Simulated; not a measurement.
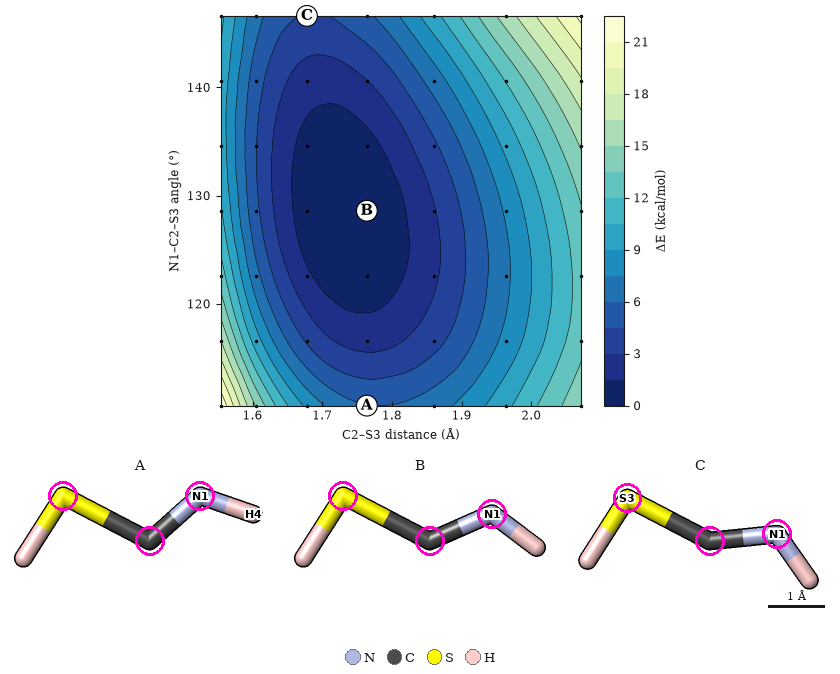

A scan of CH$_{2}$NS (multiplicity 2): the C–S bond length and the N–C–S angle are varied on a grid, with the rest of the molecule carried along rigidly. The map is interpolated between the computed points (dots). The lettered frames are marked on it. A stick model, seen face on. The ringed atoms are those of the scanned coordinates.

Single-point energies from the program with r2SCAN-D4 in the def2-TZVPP basis, on geometries moved rigidly from the minimum at PBE0-D4/def2-TZVP. Energies are counted from the PBE0-D4/def2-TZVP minimum geometry at the same level.

> Where is the lowest point of the map, and what else does it tell?

In pairs of (C2–S3 distance (Å); N1–C2–S3 angle (°)): the lowest computed point lies at (1.764, 128.6) (0.2 kcal/mol), the highest at (1.554, 110.6) (22.3 kcal/mol). The valley is tilted: raising the C–S bond length is made harder by raising the N–C–S angle. Over the ranges scanned the energy rises more along the first axis, the C–S bond length. The frames lie at A (1.764, 110.6): 6.1 kcal/mol, B (1.764, 128.6): 0.2 kcal/mol, C (1.678, 146.6): 4.4 kcal/mol.

The computed points:

Rows: C2–S3 distance (Å); columns: N1–C2–S3 angle (°); values in kcal/mol.

```csv
,110.6,116.6,122.6,128.6,134.6,140.6,146.6
1.554,22.3,16.6,12.9,10.7,9.9,10.1,10.9
1.605,14.9,9.8,6.5,4.9,4.6,5.2,6.6
1.678,8.7,4.3,1.8,0.8,1.0,2.3,4.4
1.764,6.1,2.5,0.6,0.2,1.1,3.0,5.7
1.860,6.9,4.0,2.8,2.9,4.2,6.7,10.0
1.963,10.1,7.9,7.2,7.7,9.4,12.1,15.7
2.072,14.7,13.1,12.7,13.4,15.2,17.9,21.4
```

Cost: 50 timed runs behind this (r2SCAN-D4/def2-TZVPP; inputs of 5 atoms) took 2.7 to 3.8 s of wall time each (median 3.1 s), on 2 threads (processor not recorded). The program was a development build.
